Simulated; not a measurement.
# The stack of 2H-WSSe under Sc2CCl2 MXene, shifted by a third of the diagonal between two gates, part 3 of 3

Wanted: Fermi level and gate voltage of the stack of 2H-WSSe under Sc2CCl2 MXene, shifted by a third of the diagonal as it is charged.

Plane-wave DFT, PBE-D3(BJ), built-in PAW.

So far. Step 8 (Gated layer, added electrons 10×10¹³ per cm²): Against the uncharged case this takes +5.20 V.

## (9) Gated layer, added electrons -10×10¹³ per cm²

File input.yaml:

```yaml
crystal:
  lattice:
    - [3.330543111, 0.0, 0.0]
    - [-1.6652715555, 2.8843349426, 0.0]
    - [0.0, 0.0, 54.7572586617]
  atoms:
    - { symbol: Se, position: [0.3333333333, 0.6666666667, 0.3899026453] }
    - { symbol: W, position: [0.0, 0.0, 0.4205714487] }
    - { symbol: S, position: [0.3333333333, 0.6666666667, 0.4479711279] }
    - { symbol: Cl, position: [0.6666666667, 0.3333333333, 0.5029825724] }
    - { symbol: Sc, position: [0.0, 0.0, 0.5338639156] }
    - { symbol: C, position: [0.3333333333, 0.6666666667, 0.5564745196] }
    - { symbol: Sc, position: [0.6666666667, 0.3333333333, 0.5790945591] }
    - { symbol: Cl, position: [0.0, 0.0, 0.6100973547] }
  periodic: [true, true, false]
  symmetry: { detect: true }
total_charge: 0.096064
kpoints:
  mp_grid: { grid: [54, 54, 1] }
  band_path:
    path: [[0, 0, 0], [0.5, 0, 0], [0.33333333, 0.33333333, 0], [0, 0, 0]]
    npoints: 16
hamiltonian:
  xc: pbe
  dispersion: d3bj
scf:
  occupations: { method: fermi_dirac, width: 0.02585 }
  convergence: { dr2_threshold: 1.0e-10 }
output:
  forces: true
  eigenvalues: true
  dos: { projected: true, e_range: [-3, 3], de: 0.01 }
  write_potential: true
  write_density: true
  volumetric_format: npy
  elf: true
external_charges:
  - { charge: 0, barrier: 10, axis: 3, height: 37.907, sigma: 0.25 }
  - { charge: -0.048032, axis: 3, height: 39.407, sigma: 0.5 }
  - { charge: 0, barrier: 10, axis: 3, height: 16.85, sigma: 0.25 }
  - { charge: -0.048032, axis: 3, height: 15.35, sigma: 0.5 }
```

The run is started by

```
$ dft run input.yaml --threads 4 --pin off --max-ram 12288MiB --backend cpu --events-out ev --progress --plain --runs-dir out
```

Numbers of over 12 decimals in the logs are rounded to 6 here.

The log of the run:

```text
[...]
Crystal: 8 atoms, lattice volume = 526.020 Å³
Basis set: ecut = 420 eV, 10443 PW (Γ), exchange–correlation on 48×48×750 points (8 copies of the dense FFT grid, shifted against one another)
Bands: 46, of which v1, the nominal top of the filled ones, is band 38 counted from 1 (37 counted from 0)
Symmetry: 6 space group operations
[...]
k-points: 271 of 2916 (time reversal used)
[...]
k-point 0: bands = [... 34 lower, -11.2087, -10.0828, -10.0828, -9.9665, -7.5887, -7.5887, -7.4891, -7.4891, ... 4 higher]
  k-point 1: bands = [... 34 lower, -11.2050, -10.0996, -10.0865, -9.9697, -7.5961, -7.5797, -7.4969, -7.4829, ... 4 higher]
  k-point 2: bands = [... 34 lower, -11.1949, -10.1467, -10.0971, -9.9815, -7.6173, -7.5538, -7.5235, -7.4646, ... 4 higher]
  k-point 270: bands = [... 34 lower, -11.7586, -11.7523, -10.8584, -10.3508, -8.9752, -7.1040, -7.0438, -6.6895, ... 4 higher]
[key lines of the parts left out:]
SCF converged after 22 iterations
Free energy (F): -23448.912525 eV
Fermi energy:    -10.106112 eV
```

Elapsed: 8.3 min, on 4 threads of Arm Neoverse V1, shared host; peak memory 4.1 GiB.

The density of states has structure finer than the step of the table below, so its rows give means over 0.25 eV, whole bins alone (the curve runs from -3 to 1.99 eV). Peaks (eV: height): -2.940: 7.67, -2.070: 9.70, -1.900: 9.43, -1.020: 20.0, -0.940: 15.3, -0.860: 13.3, 1.960: 7.03.

The density of states by energy, zero at the Fermi level; means over each step:

```
energy (eV)  density of states (states/eV a cell)
      -2.75                                  4.25
      -2.50                                  5.09
      -2.25                                  4.42
      -2.00                                  7.05
      -1.75                                  6.03
      -1.50                                  4.26
      -1.25                                  2.41
      -1.00                                  9.88
      -0.75                                  6.60
      -0.50                                  3.47
      -0.25                                  3.10
       0.00                                  1.03
       0.25                                0.0411
       0.50                                     0
       0.75                                 0.343
       1.00                                 0.770
       1.25                                  1.18
       1.50                                  1.46
       1.75                                  2.73
```

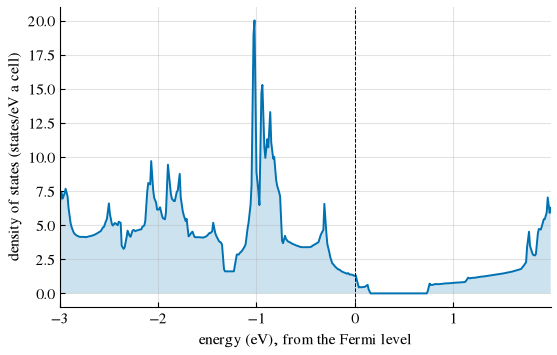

Density of states against energy.

Against the uncharged case this takes -5.12 V.

## (10) The series together

This step: plane-wave DFT, PBE-D3(BJ), built-in PAW; charging by gates.

The potential behind each gate is read from every run and counted from the uncharged case.

Voltage on the gate against the layer's Fermi level, from the uncharged case, mean of the two gates. The gate voltage by added electrons:

```
added electrons (10¹³ per cm²)  gate voltage (V)
                        -10.00             -5.12
                         -3.00             -1.72
                         -1.00            -0.656
                          0.00                 0
                          1.00             0.664
                          3.00              1.76
                         10.00              5.20
```

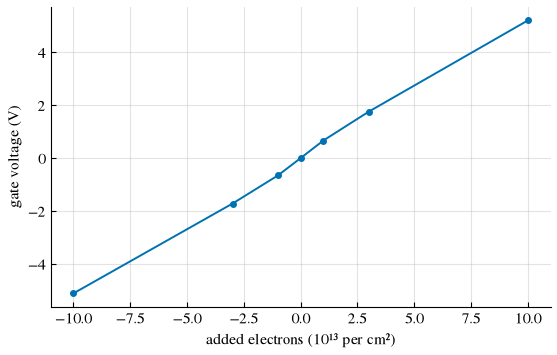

Gate voltage against added electrons.

Charge step over voltage step between neighbouring densities. The total capacitance by added electrons:

```
added electrons (10¹³ per cm²)  total capacitance (µF/cm²)
                         -6.50                        3.30
                         -2.00                        3.01
                         -0.50                        2.44
                          0.50                        2.41
                          2.00                        2.93
                          6.50                        3.25
```

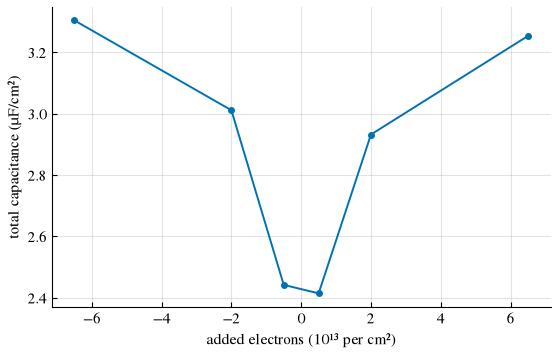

Total capacitance, plotted against added electrons.

By hand: 10¹³ electrons per cm² are 0.001 e/Å², which by Gauss's law end a field of 0.181 V/Å. At 10×10¹³ holes per cm², shared by two gates, the field towards a gate is 0.905 V/Å, which over the 6 Å from the outer atoms would drop 5.43 V; the run needs 5.12 V.

## (11) A changed input: scf.n_extra_bands = 32

This step: plane-wave DFT, PBE-D3(BJ), built-in PAW.

A run with a changed input: it repeats the earlier run at 1 × 10¹³ added electrons per cm² with scf.n_extra_bands to 32.

input.yaml, the sections that differ from step 9:

```yaml
total_charge: -0.009606
kpoints:
  mp_grid: { grid: [54, 54, 1] }
scf:
  occupations: { method: fermi_dirac, width: 0.02585 }
  convergence: { dr2_threshold: 1.0e-10 }
  n_extra_bands: 32
output:
  forces: true
  eigenvalues: true
  write_potential: true
  write_density: true
  volumetric_format: npy
external_charges:
  - { charge: 0, barrier: 10, axis: 3, height: 37.907, sigma: 0.25 }
  - { charge: 0.004803, axis: 3, height: 39.407, sigma: 0.5 }
  - { charge: 0, barrier: 10, axis: 3, height: 16.85, sigma: 0.25 }
  - { charge: 0.004803, axis: 3, height: 15.35, sigma: 0.5 }
# crystal, hamiltonian: as in step 9
```

The log of the run:

```text
[...]
Crystal: 8 atoms, lattice volume = 526.020 Å³
Basis set: ecut = 420 eV, 10443 PW (Γ), exchange–correlation on 48×48×750 points (8 copies of the dense FFT grid, shifted against one another)
Bands: 71, of which v1, the nominal top of the filled ones, is band 38 counted from 1 (37 counted from 0)
Symmetry: 6 space group operations
[...]
k-points: 271 of 2916 (time reversal used)
[...]
SCF iter   1: F=—  HF=-23455.408205 eV  |F-HF|=—  |Δ(HF+E_count)|=         —  Δρ=4.47e-2  dr2=1.01e2  ethr=3.10e-3  ⟨swp⟩=14.9  Hψ=171421  notcnv=0  defer=4246
[...]
SCF iter  22: F=-23449.681112 eV  HF=-23449.681112 eV  |F-HF|=1.09e-10  |Δ(HF+E_count)|=  9.24e-10  Δρ=9.58e-8  dr2=6.14e-11  ethr=1.00e-12  ⟨swp⟩=34.0  Hψ=255435  notcnv=0
SCF 1 converged in 22 iterations: F = -23449.681112 eV  dr2 = 6.14e-11
[...]
SCF converged after 22 iterations
Free energy (F): -23449.681112 eV
[...]
Internal energy: -23449.680477 eV  (E = F + TS)
E sigma→0 (E₀):  -23449.680795 eV
Entropy (-TS):   -0.000636 eV (-0.079 meV/atom)
Fermi energy:    -4.327436 eV
[...]
--- Forces (eV/Å), atoms and charges each counted from 1 ---
  atom   1  Se     0.00000000    -0.00000000     0.00265773
  atom   2  W      0.00000000     0.00000000    -0.00636372
  atom   3  S     -0.00000000    -0.00000000     0.00499643
  atom   4  Cl     0.00000000     0.00000000    -0.00934696
  atom   5  Sc     0.00000000    -0.00000000     0.01693849
  atom   6  C      0.00000000    -0.00000000     0.00225813
  atom   7  Sc    -0.00000000     0.00000000    -0.02743647
  atom   8  Cl     0.00000000    -0.00000000     0.01664232
  external charge   1     0.00000000     0.00000000     0.00008637
  external charge   2     0.00000000     0.00000000    -0.00021724
  external charge   3     0.00000000     0.00000000    -0.00043097
  external charge   4     0.00000000     0.00000000     0.00021723
  max |Σ_I F_I| component, the external charges' with the atoms': 1.35e-6 eV/Å
--- Band table (eV; the first three rows and the last of 271) ---
  k-point 0: bands = [... 34 lower, -6.1850, -5.0286, -5.0286, -4.7220, -2.4320, -2.4320, -2.4311, -2.3334, ... 29 higher]
  k-point 1: bands = [... 34 lower, -6.1809, -5.0437, -5.0320, -4.7261, -2.4416, -2.4262, -2.4259, -2.3406, ... 29 higher]
  k-point 2: bands = [... 34 lower, -6.1697, -5.0874, -5.0420, -4.7393, -2.4701, -2.4133, -2.4077, -2.3615, ... 29 higher]
  k-point 270: bands = [... 34 lower, -6.6798, -6.6783, -5.7910, -5.1110, -3.7099, -2.0572, -1.8576, -1.5694, ... 29 higher]
```

Elapsed: 11 min, on 4 threads; peak memory 6.6 GiB; 42 min of CPU time.

This step gave:

```yaml
energy_at_zero_smearing: -23449.6808 eV
potential_beyond_the_upper_barrier_and_gate_less_the_barrier_from_the_fermi_level: 4.681 eV
```

```
                                                                                quantity  this run  earlier run  difference
potential beyond the upper barrier and gate, less the barrier, from the Fermi level (eV)     4.681        4.681           0
```

Nothing in the table moves by 0.01 in its unit. The run took 22 SCF cycles against 21.

## (12) Varying the input

Another changed input: it repeats the earlier run at 1 × 10¹³ added electrons per cm² with crystal.symmetry from detect: true to detect: false and kpoints.mp_grid.grid from [54, 54, 1] to [18, 18, 1].

Changes to input.yaml since step 11:

```diff
@@ -15,6 +15,6 @@
   periodic: [true, true, false]
-  symmetry: { detect: true }
+  symmetry: { detect: false }
 total_charge: -0.009606
 kpoints:
-  mp_grid: { grid: [54, 54, 1] }
+  mp_grid: { grid: [18, 18, 1] }
 hamiltonian:
@@ -25,3 +25,2 @@
   convergence: { dr2_threshold: 1.0e-10 }
-  n_extra_bands: 32
 output:
```

The log of the run:

```text
[...]
Crystal: 8 atoms, lattice volume = 526.020 Å³
Basis set: ecut = 420 eV, 10443 PW (Γ), exchange–correlation on 48×48×750 points (8 copies of the dense FFT grid, shifted against one another)
Bands: 47, of which v1, the nominal top of the filled ones, is band 38 counted from 1 (37 counted from 0)
Symmetry: 1 space group operations
k-points: 164 of 324 (time reversal used)
[...]
SCF iter   1: F=—  HF=-23455.405992 eV  |F-HF|=—  |Δ(HF+E_count)|=         —  Δρ=4.48e-2  dr2=1.04e2  ethr=3.10e-3  ⟨swp⟩=12.9  Hψ=50460  notcnv=0
[...]
SCF iter  21: F=-23449.681215 eV  HF=-23449.681215 eV  |F-HF|=7.06e-10  |Δ(HF+E_count)|=   2.58e-9  Δρ=8.11e-8  dr2=3.77e-11  ethr=1.00e-12  ⟨swp⟩=10.9  Hψ=51485  notcnv=0
SCF 1 converged in 21 iterations: F = -23449.681215 eV  dr2 = 3.77e-11
[...]
SCF converged after 21 iterations
Free energy (F): -23449.681215 eV
[...]
Internal energy: -23449.680612 eV  (E = F + TS)
E sigma→0 (E₀):  -23449.680914 eV
Entropy (-TS):   -0.000604 eV (-0.075 meV/atom)
Fermi energy:    -4.338977 eV
[...]
--- Forces (eV/Å), atoms and charges each counted from 1 ---
  atom   1  Se     0.00000000    -0.00000000     0.00265498
  atom   2  W     -0.00000001     0.00000000    -0.00636071
  atom   3  S      0.00000000    -0.00000000     0.00499859
  atom   4  Cl     0.00000000     0.00000000    -0.00930416
  atom   5  Sc     0.00000000    -0.00000000     0.01683529
  atom   6  C      0.00000000     0.00000000     0.00225686
  atom   7  Sc    -0.00000001     0.00000000    -0.02733347
  atom   8  Cl    -0.00000000     0.00000000     0.01659828
  external charge   1     0.00000000     0.00000000     0.00008637
  external charge   2     0.00000000     0.00000000    -0.00021724
  external charge   3     0.00000000     0.00000000    -0.00043097
  external charge   4     0.00000000     0.00000000     0.00021723
  max |Σ_I F_I| component, the external charges' with the atoms': 1.05e-6 eV/Å
--- Band table (eV; the first three rows and the last of 164) ---
  k-point 0: bands = [... 34 lower, -6.1850, -5.0287, -5.0287, -4.7220, -2.4320, -2.4320, -2.4311, -2.3334, ... 5 higher]
  k-point 1: bands = [... 34 lower, -6.1543, -5.1554, -5.0579, -4.7632, -2.5158, -2.4141, -2.3791, -2.3779, ... 5 higher]
  k-point 2: bands = [... 34 lower, -6.1115, -5.4503, -5.1292, -4.9126, -2.7389, -2.6279, -2.3990, -2.2701, ... 5 higher]
  k-point 163: bands = [... 34 lower, -6.3344, -5.9400, -5.8481, -5.3254, -4.3218, -2.7676, -2.3809, -1.3657, ... 5 higher]
```

Elapsed: 5.8 min, on 4 threads; peak memory 2.9 GiB; 23 min of CPU time.

```
                                                                                quantity  this run  earlier run  difference
potential beyond the upper barrier and gate, less the barrier, from the Fermi level (eV)     4.692        4.681       0.011
```

It moves by +0.0115 eV.

The change shows in the results, which are not taken further.

## (13) Outcome

```yaml
gap_with_uncharged_gates: 0.287 eV
gate_voltage_at_10x1e13_holes_per_cm2: -5.12 V
gate_voltage_at_10x1e13_electrons_per_cm2: +5.20 V
total_capacitance_near_6p5x1e13_holes_per_cm2: 3.30 µF/cm²
```

Putting 10×10¹³ holes per cm² on the layer takes -5.12 V on the gates; how far the Fermi level moves against the bands is taken for single layers without spin and with an even electron count alone. Plates 6 Å apart on both sides would give 2.95 µF/cm² in vacuum; the computed total runs from 2.4 to 3.30 µF/cm². A value over that of the plates means that the screening charge has its centre outside the outer atoms; a low density of states works the other way. Few carriers sample few k-points, so the slopes at the lowest densities depend on the mesh and on the temperature. The gates are charged sheets behind model barriers, not atoms. Spin-orbit coupling is left out, which matters for the bands of elements this heavy. The MXene's terminations sit over the metal atoms of its far layer; the site over carbon or nitrogen, which some compounds prefer, was not run.

[Logs are printed without paths, hosts, clocks, repeated set-up lines and the standing remarks that a program may print on its own settings, such as how far it seeks lower states.]

[Hosts, paths, dates, database ids (printed as entryN), source tags and the programs' standing remarks are cut or masked in the printed files.]

[Maps of the electrostatic potential energy from the program leave out the sawtooth potential of an applied field or a dipole correction, so their vacuum need not be flat; planar profiles and work functions include it.]
